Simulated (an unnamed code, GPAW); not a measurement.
# Work function of a 13-layer slab of Ta(111) at several levels, part 2 of 3

Aim: the work function of both faces of a 13-layer slab of Ta(111), and its spread over functionals and bases.

GPAW 26.7.0 and the unnamed code; unnamed-code plane waves; slab in vacuum with a dipole correction, relaxation (the session's first sound run).

So far: The structure; Relaxing the atoms.

### Step 2. Relaxing the atoms (continued)

Electrostatic potential energy of an electron (with the applied field's), less the Fermi level, planar mean against z:

```
z (Å)  electrostatic potential energy of an electron (with the applied field's), less the Fermi level, planar mean (eV)
  0.0                                                                                                              3.68
  2.5                                                                                                              3.50
  5.0                                                                                                              3.50
  7.5                                                                                                              2.66
 10.0                                                                                                             -10.1
 12.5                                                                                                             -9.96
 15.0                                                                                                             -9.77
 17.5                                                                                                             -9.77
 20.0                                                                                                             -11.9
 22.5                                                                                                              3.70
 25.0                                                                                                              3.86
 27.5                                                                                                              3.86
```

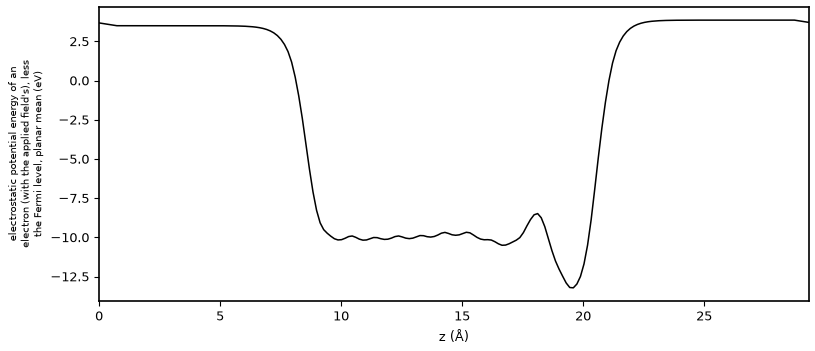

Electrostatic potential energy of an electron (with the applied field's), less the Fermi level, planar mean against z.

The valence density, planar mean oscillates, so the rows of the table below give means over windows of 2 Å about each position, cut where the curve ends. Its maxima inside the range that stand out by 2 % of the span (Å: e/Å³): 9.6: 0.711, 10.5: 0.744, 11.3: 0.736, 12.4: 0.738, 13.3: 0.736, 14.3: 0.726, 15.2: 0.724, 16.2: 0.756, 17.1: 0.762, 19.2: 0.880, 19.7: 0.876. Its minima: 9.9: 0.690, 10.9: 0.691, 11.9: 0.698, 12.8: 0.695, 13.8: 0.691, 14.7: 0.685, 15.6: 0.697, 16.6: 0.710, 18.1: 0.634, 19.4: 0.837.

Valence density, planar mean against z; means over each step:

```
z (Å)  valence density, planar mean (e/Å³)
    4                               2.2e-5
    6                              0.00171
    8                                0.187
   10                                0.699
   12                                0.716
   14                                0.710
   16                                0.724
   18                                0.706
   20                                0.680
   22                               0.0295
   24                               3.2e-4
   26                               3.8e-6
```

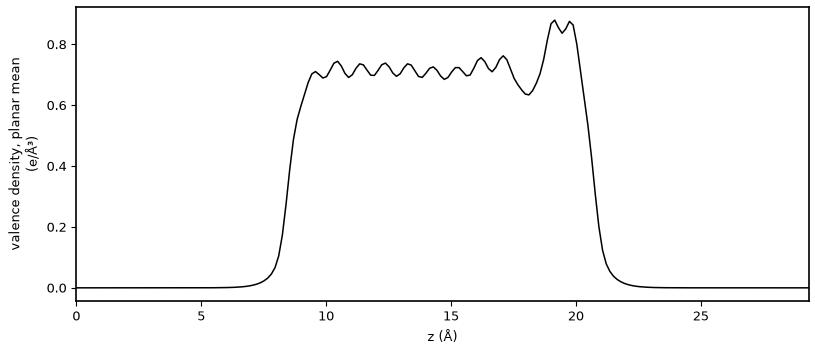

Valence density, planar mean, plotted against z.

The relaxation lowered the energy of the cell by 0.389 eV.

### Step 3. The slab's potential

The work function is the vacuum plateau of the electrostatic potential less the Fermi level; a dipole layer lets the two faces have plateaus of their own.

This step: GPAW, PAW setups; slab in vacuum (GPAW 26.7.0).

run.py

```python
import json
import numpy as np
from ase import Atoms
from gpaw import GPAW, PW

slab = Atoms(
    ['Ta', 'Ta', 'Ta', 'Ta', 'Ta', 'Ta', 'Ta', 'Ta', 'Ta', 'Ta', 'Ta', 'Ta', 'Ta'],
    positions=[
        [0.00000, 0.00000, 9.00000],
        [2.34052, 1.35130, 9.95551],
        [4.68105, 2.70260, 10.91103],
        [0.00000, 0.00000, 11.86654],
        [2.34052, 1.35130, 12.82206],
        [4.68105, 2.70260, 13.77757],
        [0.00000, -0.00000, 14.74855],
        [2.34052, 1.35130, 15.72330],
        [4.68105, 2.70260, 16.65815],
        [-0.00000, 0.00000, 17.56864],
        [2.34052, 1.35130, 18.68185],
        [4.68105, 2.70260, 19.46785],
        [-0.00000, 0.00000, 20.19578]],
    cell=[[4.68105, 0.0, 0.0], [2.34052, 4.05391, 0.0], [0.0, 0.0, 29.46618]],
    pbc=[True, True, False])

slab.calc = GPAW(mode=PW(400), xc='PBE', kpts={'size': (8, 8, 1), 'gamma': True},
                 occupations={'name': 'fermi-dirac', 'width': 0.1}, nbands='160%',
                 convergence={'density': 1e-05}, maxiter=200,
                 poissonsolver={'dipolelayer': 'xy'},
                 symmetry={'tolerance': 1e-3}, txt='slab.txt')
result = {}
energy = slab.get_potential_energy()
fermi = slab.calc.get_fermi_level()
v = slab.calc.get_electrostatic_potential().mean((0, 1)) - fermi
n = slab.calc.get_pseudo_density().mean((0, 1))
L = slab.cell[2, 2]
z = np.arange(len(v)) * L / len(v)
low, high = slab.positions[:, 2].min(), slab.positions[:, 2].max()
below, above = np.interp([low - 6.8, high + 6.8], z, v)
slopes = [np.interp(x, z, np.gradient(v, z)) for x in (low - 6.8, high + 6.8)]
eps = np.array([[slab.calc.get_eigenvalues(k, s) for k in range(len(slab.calc.get_ibz_k_points()))]
                for s in range(slab.calc.get_number_of_spins())]) - fermi
top, bottom = eps[eps < 0].max(), eps[eps > 0].min()
dipole = slab.get_dipole_moment()[2]
print(f'energy {energy:.4f} eV, Fermi level {fermi:.4f} eV, dipole {dipole:.5f} e A')
print(f'potential 6.8 A off the faces, from the Fermi level: lower {below:.4f} eV, upper {above:.4f} eV')
print(f'slope of the potential there: lower {slopes[0]:.5f}, upper {slopes[1]:.5f} eV/A')
print(f'nearest levels on the mesh: {top:.4f} and {bottom:.4f} eV')
print('magnetic moment', round(slab.get_magnetic_moment(), 3))
result.update(energy=energy, fermi=fermi, dipole=dipole, below=below, above=above, slopes=slopes, edges=[top, bottom],
              z=z.tolist(), v=v.tolist(), n=n.tolist(), positions=slab.positions.tolist(),
              forces=slab.get_forces(apply_constraint=False).tolist(), moments=slab.get_magnetic_moments().tolist())
json.dump(result, open('result.json', 'w'))
```

The run is started by

```bash
> OMP_NUM_THREADS=1 OPENBLAS_NUM_THREADS=1 python run.py
```

Numbers of over 12 decimals in the logs are rounded to 6 here.

What it wrote:

```text
energy -121.2689 eV, Fermi level 2.9354 eV, dipole -0.03736 e A
potential 6.8 A off the faces, from the Fermi level: lower 3.4960 eV, upper 3.8489 eV
slope of the potential there: lower -0.00002, upper 0.00002 eV/A
nearest levels on the mesh: -0.0108 and 0.0131 eV
magnetic moment 0.0
```

Numbers from this step:

| Item | Value |
| --- | --- |
| dipole along the normal | -0.03736 e·Å |
| levels nearest the Fermi level on the mesh | -0.01080, 0.01315 eV from the Fermi level |
| upper work function | 3.849 eV |
| lower work function | 3.496 eV |

The electrostatic potential energy of an electron (without an applied field's), less the Fermi level, planar mean by z:

```
z (Å)  electrostatic potential energy of an electron (without an applied field's), less the Fermi level, planar mean (eV)
    0                                                                                                                3.67
    2                                                                                                                3.50
    4                                                                                                                3.50
    6                                                                                                                3.46
    8                                                                                                               0.969
   10                                                                                                               -12.3
   12                                                                                                               -12.1
   14                                                                                                               -11.6
   16                                                                                                               -11.8
   18                                                                                                               -9.44
   20                                                                                                               -14.3
   22                                                                                                                3.37
   24                                                                                                                3.84
   26                                                                                                                3.85
   28                                                                                                                3.85
```

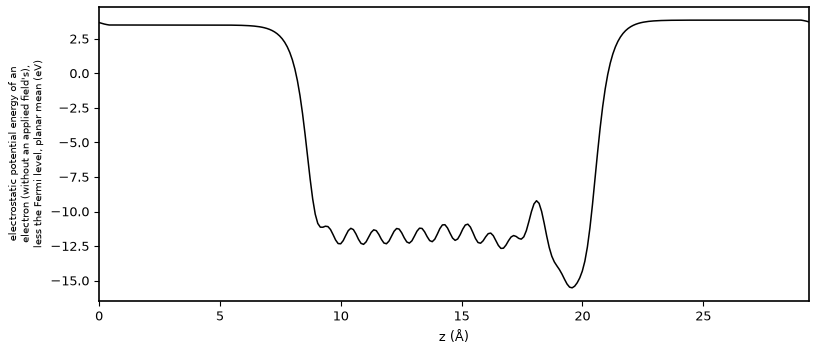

Electrostatic potential energy of an electron (without an applied field's), less the Fermi level, planar mean, plotted against z.

The pseudo valence density, planar mean oscillates, so the rows of the table below give means over windows of 2 Å about each position, cut where the curve ends. Its maxima inside the range that stand out by 2 % of the span (Å: e/Å³): 9.1: 0.717, 9.9: 0.793, 10.9: 0.801, 11.8: 0.795, 12.8: 0.806, 13.7: 0.786, 14.7: 0.798, 15.8: 0.803, 16.6: 0.816, 17.5: 0.782, 18.7: 0.845, 19.6: 0.893. Its minima: 9.5: 0.596, 10.5: 0.648, 11.4: 0.626, 12.4: 0.639, 13.3: 0.629, 14.3: 0.619, 15.2: 0.625, 16.2: 0.648, 17.0: 0.666, 18.1: 0.527, 18.9: 0.810.

Table of pseudo valence density, planar mean by z; means over each step:

```
z (Å)  pseudo valence density, planar mean (e/Å³)
    4                                      2.3e-5
    6                                     0.00175
    8                                       0.188
   10                                       0.701
   12                                       0.719
   14                                       0.710
   16                                       0.721
   18                                       0.704
   20                                       0.677
   22                                      0.0294
   24                                      3.2e-4
   26                                      3.9e-6
```

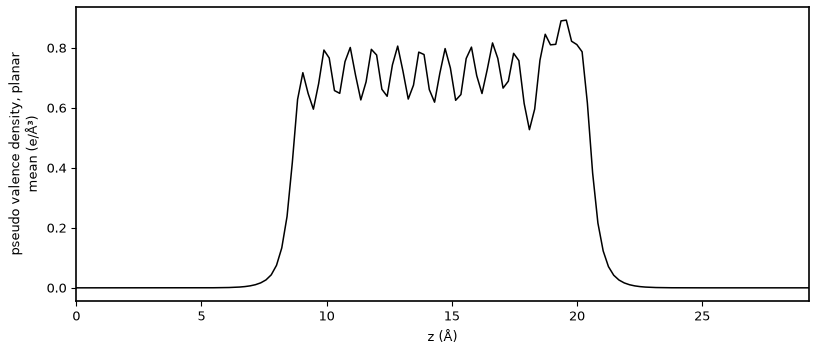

Pseudo valence density, planar mean, plotted against z.

Force by atom:

```
atom  x (eV/Å)  y (eV/Å)  z (eV/Å)  size
 Ta1      0.00      0.00      1.94  1.94
 Ta2      0.00      0.00      0.22  0.22
 Ta3      0.00      0.00     -1.31  1.31
 Ta4      0.00      0.00     -0.68  0.68
 Ta5      0.00      0.00     -0.21  0.21
 Ta6      0.00      0.00      0.02  0.02
 Ta7      0.00      0.00     -0.01  0.01
 Ta8      0.00      0.00      0.01  0.01
 Ta9      0.00      0.00      0.00  0.00
Ta10      0.00      0.00     -0.04  0.04
Ta11      0.00      0.00      0.00  0.00
Ta12      0.00      0.00      0.00  0.00
Ta13      0.00      0.00      0.07  0.07
```

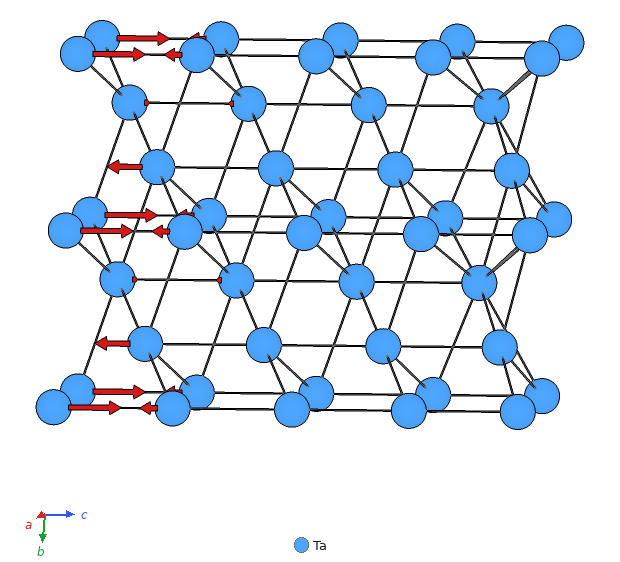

Force as arrows, the longest 1.94 eV/Å. 1×2×1 cells are drawn. Some periodic images of atoms are drawn too.

The potential is flat to 2.3e-5 eV/Å where it is read, so the vacuum is wide enough. The geometry is the other program's minimum; here the largest force on a free atom is 0.067 eV/Å.

### Step 4. OptPBE vdW: xc = "optPBE-vdW"

The same geometry under optPBE-vdW, to see how far the functional moves the levels against the vacuum (the van der Waals functionals take revPBE setups).

Changes to run.py since step 3:

```diff
@@ -24,3 +24,3 @@
 
-slab.calc = GPAW(mode=PW(400), xc='PBE', kpts={'size': (8, 8, 1), 'gamma': True},
+slab.calc = GPAW(mode=PW(400), xc='optPBE-vdW', kpts={'size': (8, 8, 1), 'gamma': True},
                  occupations={'name': 'fermi-dirac', 'width': 0.1}, nbands='160%',
```

What it wrote:

```text
energy -340.7809 eV, Fermi level 2.8157 eV, dipole -0.03566 e A
potential 6.8 A off the faces, from the Fermi level: lower 3.7395 eV, upper 4.0762 eV
slope of the potential there: lower -0.00005, upper 0.00003 eV/A
nearest levels on the mesh: -0.0032 and 0.0007 eV
magnetic moment 0.0
```

Numbers from this step:

| Quantity | Value |
| --- | --- |
| dipole along the normal | -0.03566 e·Å |
| levels nearest the Fermi level on the mesh | -0.003243, 7.34e-4 eV from the Fermi level |
| upper work function | 4.076 eV |
| lower work function | 3.740 eV |

Electrostatic potential energy of an electron (without an applied field's), less the Fermi level, planar mean against z:

```
z (Å)  electrostatic potential energy of an electron (without an applied field's), less the Fermi level, planar mean (eV)
    0                                                                                                                3.91
    2                                                                                                                3.74
    4                                                                                                                3.74
    6                                                                                                                3.69
    8                                                                                                                1.03
   10                                                                                                               -12.3
   12                                                                                                               -12.1
   14                                                                                                               -11.6
   16                                                                                                               -11.8
   18                                                                                                               -9.46
   20                                                                                                               -14.3
   22                                                                                                                3.52
   24                                                                                                                4.07
   26                                                                                                                4.08
   28                                                                                                                4.08
```

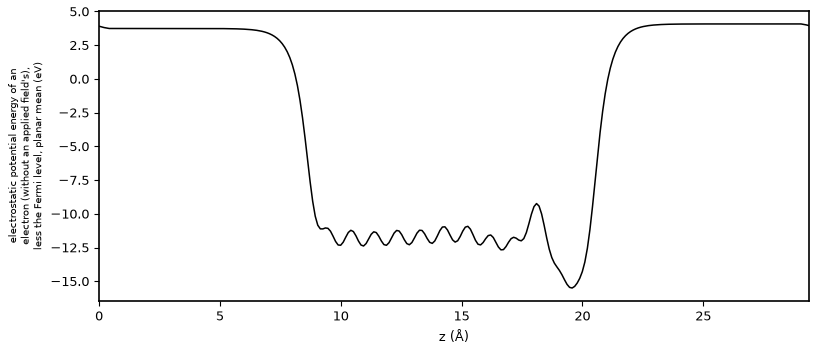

Electrostatic potential energy of an electron (without an applied field's), less the Fermi level, planar mean against z.

The pseudo valence density, planar mean oscillates, so the rows of the table below give means over windows of 2 Å about each position, cut where the curve ends. Its maxima inside the range that stand out by 2 % of the span (Å: e/Å³): 9.1: 0.718, 9.9: 0.793, 10.9: 0.801, 11.8: 0.795, 12.8: 0.806, 13.7: 0.786, 14.7: 0.798, 15.8: 0.803, 16.6: 0.817, 17.5: 0.782, 18.7: 0.845, 19.6: 0.893. Its minima: 9.5: 0.596, 10.5: 0.648, 11.4: 0.626, 12.4: 0.639, 13.3: 0.629, 14.3: 0.619, 15.2: 0.625, 16.2: 0.647, 17.0: 0.666, 18.1: 0.527, 18.9: 0.810.

Table of pseudo valence density, planar mean by z; means over each step:

```
z (Å)  pseudo valence density, planar mean (e/Å³)
    4                                      3.9e-5
    6                                     0.00196
    8                                       0.188
   10                                       0.701
   12                                       0.719
   14                                       0.710
   16                                       0.721
   18                                       0.704
   20                                       0.677
   22                                      0.0295
   24                                      4.1e-4
   26                                      7.1e-6
```

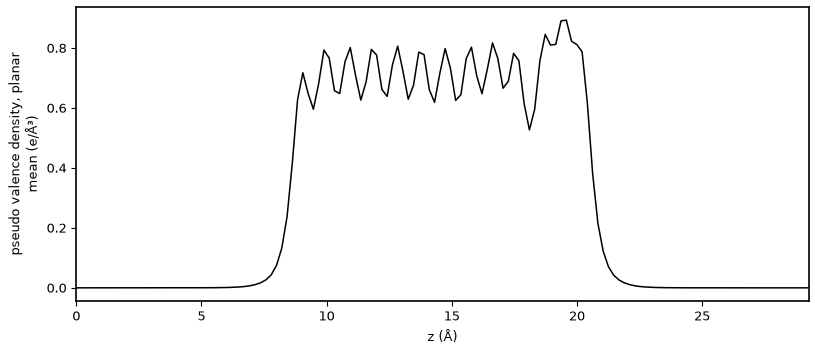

Pseudo valence density, planar mean against z.

Force by atom:

```
atom  x (eV/Å)  y (eV/Å)  z (eV/Å)  size
 Ta1      0.00      0.00      1.67  1.67
 Ta2      0.00      0.00      0.04  0.04
 Ta3      0.00      0.00     -1.33  1.33
 Ta4      0.00      0.00     -0.66  0.66
 Ta5      0.00      0.00     -0.21  0.21
 Ta6      0.00      0.00      0.03  0.03
 Ta7      0.00      0.00     -0.02  0.02
 Ta8      0.00      0.00      0.01  0.01
 Ta9      0.00      0.00      0.01  0.01
Ta10      0.00      0.00     -0.07  0.07
Ta11      0.00      0.00     -0.01  0.01
Ta12      0.00      0.00      0.19  0.19
Ta13      0.00      0.00      0.34  0.34
```

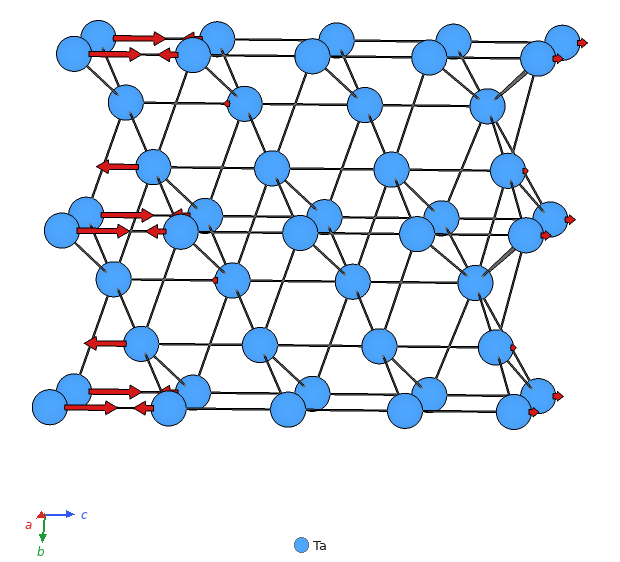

Force as arrows, the longest 1.67 eV/Å. 1×2×1 cells are drawn. Some periodic images of atoms are drawn too.

The upper face's work function is 4.076 eV, against 3.849 eV in the first plane-wave PBE run at this geometry.

### Step 5. Self-consistent run: xc = "LDA"

The same geometry under LDA, to see how far the functional moves the levels against the vacuum.

Changes to run.py since step 4:

```diff
@@ -24,3 +24,3 @@
 
-slab.calc = GPAW(mode=PW(400), xc='optPBE-vdW', kpts={'size': (8, 8, 1), 'gamma': True},
+slab.calc = GPAW(mode=PW(400), xc='LDA', kpts={'size': (8, 8, 1), 'gamma': True},
                  occupations={'name': 'fermi-dirac', 'width': 0.1}, nbands='160%',
```

What it wrote:

```text
energy -133.8584 eV, Fermi level 2.6339 eV, dipole -0.03721 e A
potential 6.8 A off the faces, from the Fermi level: lower 3.7687 eV, upper 4.1201 eV
slope of the potential there: lower -0.00002, upper 0.00001 eV/A
nearest levels on the mesh: -0.0062 and 0.0061 eV
magnetic moment 0.0
```

Numbers from this step:

```yaml
dipole_along_the_normal: -0.03721 e·Å
levels_nearest_the_fermi_level_on_the_mesh: -0.006194, 0.006089 eV from the Fermi level
upper_work_function: 4.120 eV
lower_work_function: 3.769 eV
```

The upper face's work function is 4.120 eV, against 3.849 eV in the first plane-wave PBE run at this geometry.

### Step 6. Self-consistent run: xc = "RPBE"

The same geometry under RPBE, to see how far the functional moves the levels against the vacuum.

Changes to run.py since step 5:

```diff
@@ -24,3 +24,3 @@
 
-slab.calc = GPAW(mode=PW(400), xc='LDA', kpts={'size': (8, 8, 1), 'gamma': True},
+slab.calc = GPAW(mode=PW(400), xc='RPBE', kpts={'size': (8, 8, 1), 'gamma': True},
                  occupations={'name': 'fermi-dirac', 'width': 0.1}, nbands='160%',
```

What it wrote:

```text
energy -115.2892 eV, Fermi level 3.0544 eV, dipole -0.03778 e A
potential 6.8 A off the faces, from the Fermi level: lower 3.3522 eV, upper 3.7091 eV
slope of the potential there: lower -0.00003, upper 0.00002 eV/A
nearest levels on the mesh: -0.0117 and 0.0120 eV
magnetic moment 0.0
```

This step gave:

| Quantity | Value |
| --- | --- |
| dipole along the normal | -0.03778 e·Å |
| levels nearest the Fermi level on the mesh | -0.01173, 0.01196 eV from the Fermi level |
| upper work function | 3.709 eV |
| lower work function | 3.352 eV |

The upper face's work function is 3.709 eV, against 3.849 eV in the first plane-wave PBE run at this geometry.

### Step 7. Self-consistent run: xc = "revPBE"

The same geometry under revPBE, to see how far the functional moves the levels against the vacuum.

Changes to run.py since step 6:

```diff
@@ -24,3 +24,3 @@
 
-slab.calc = GPAW(mode=PW(400), xc='RPBE', kpts={'size': (8, 8, 1), 'gamma': True},
+slab.calc = GPAW(mode=PW(400), xc='revPBE', kpts={'size': (8, 8, 1), 'gamma': True},
                  occupations={'name': 'fermi-dirac', 'width': 0.1}, nbands='160%',
```

What it wrote:

```text
energy -116.3983 eV, Fermi level 3.0339 eV, dipole -0.03793 e A
potential 6.8 A off the faces, from the Fermi level: lower 3.3650 eV, upper 3.7233 eV
slope of the potential there: lower -0.00003, upper 0.00002 eV/A
nearest levels on the mesh: -0.0115 and 0.0123 eV
magnetic moment 0.0
```

This step gave:

| Property | Result |
| --- | --- |
| dipole along the normal | -0.03793 e·Å |
| levels nearest the Fermi level on the mesh | -0.01153, 0.01232 eV from the Fermi level |
| upper work function | 3.723 eV |
| lower work function | 3.365 eV |

The upper face's work function is 3.723 eV, against 3.849 eV in the first plane-wave PBE run at this geometry.

[end of part 2 of 3]

[Logs are printed without paths, hosts, clocks, repeated set-up lines and the standing remarks that a program may print on its own settings, such as how far it seeks lower states.]

[Hosts, paths, dates, database ids (printed as entryN), source tags and the programs' standing remarks are cut or masked in the printed files.]
